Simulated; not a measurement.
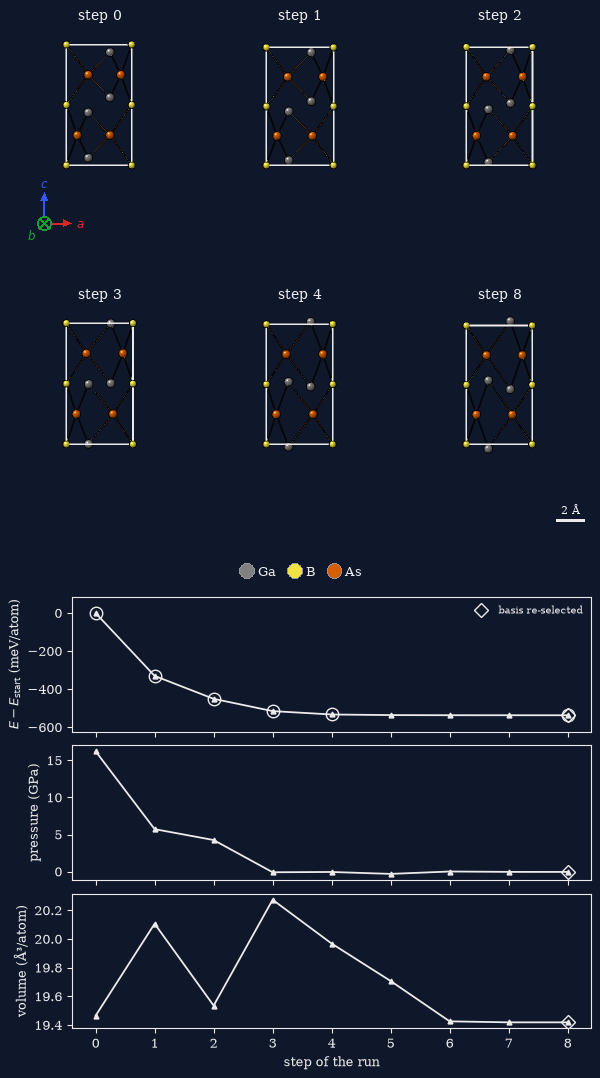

Frames of a relaxation of a crystal of Ga2BAs3 (a generated structure, set up in P6_3/mmc) (coarse preliminary run), marked on the history of the run. Style: ball-and-stick. Shown: the cell of the calculation, along the b axis.

Level of theory: DFT PBE, scalar-relativistic, plane waves, PAW. Settings: plane-wave cutoff 420 eV; k-point mesh 6 × 6 × 2; occupations gaussian; smearing width 0.1 eV; no spin polarisation; cell and atoms relaxed; force threshold 0.04 eV/Å; at most 70 steps.

> Describe the path.

The energy falls by 537 meV per atom in 7 accepted moves (8 points after the start). The largest force component goes from 5.3 to 0.022 eV/Å. The pressure goes from 16.23 to −0.04 GPa. At 1 point the geometry stayed and the basis and grid were re-selected for the new cell (energy shift of less than 0.05 meV per atom at most each time). The largest moves relative to the cell, 0.87 Å, are those of Ga atoms. By element the largest moves are Ga 0.87 Å, As 0.14 Å. B stays in place. The volume changes by −0.2 %, with a = b 5.525 → 5.561 Å (+0.7 %), c 8.837 → 8.701 Å (−1.5 %). Some distances before and after: As–Ga 2.300 → 3.050 Å, As–As 2.762 → 2.543 Å, As–B 2.725 → 2.624 Å. The space group stays P6_3/mmc (No. 194). Cost: 3 min on 1 thread of Intel(R) Xeon(R) Processor @ 2.70GHz, with other jobs on the host, peak memory 0.65 GiB. Energy changes below include the shifts from bases selected anew. From step 0 to 1: Ga atoms move most (0.17 Å), volume +3.3 %, energy −330 meV per atom. From step 1 to 2: Ga atoms move most (0.16 Å), volume −2.8 %, energy −120 meV per atom. From step 2 to 3: Ga atoms move most (0.20 Å), volume +3.8 %, energy −64.5 meV per atom. From step 3 to 4: Ga atoms move most (0.20 Å), volume −1.5 %, energy −17.8 meV per atom. From step 4 to 8: Ga atoms move most (0.15 Å), volume −2.8 %, energy −3.9 meV per atom.

```csv
step,"E − E(0), meV/atom","largest force component, eV/Å","pressure, GPa","volume, Å³/atom",note
0,0.00,5.2739,16.23,19.466,
1,-329.93,2.3160,5.73,20.107,
2,-450.36,1.2826,4.26,19.536,
3,-514.86,0.3948,-0.09,20.274,
4,-532.64,0.1204,-0.05,19.968,
5,-535.82,0.0323,-0.31,19.707,
6,-536.46,0.0459,0.01,19.426,
7,-536.56,0.0215,-0.04,19.419,
8,-536.55,0.0216,-0.04,19.419,"same geometry, new basis"
```
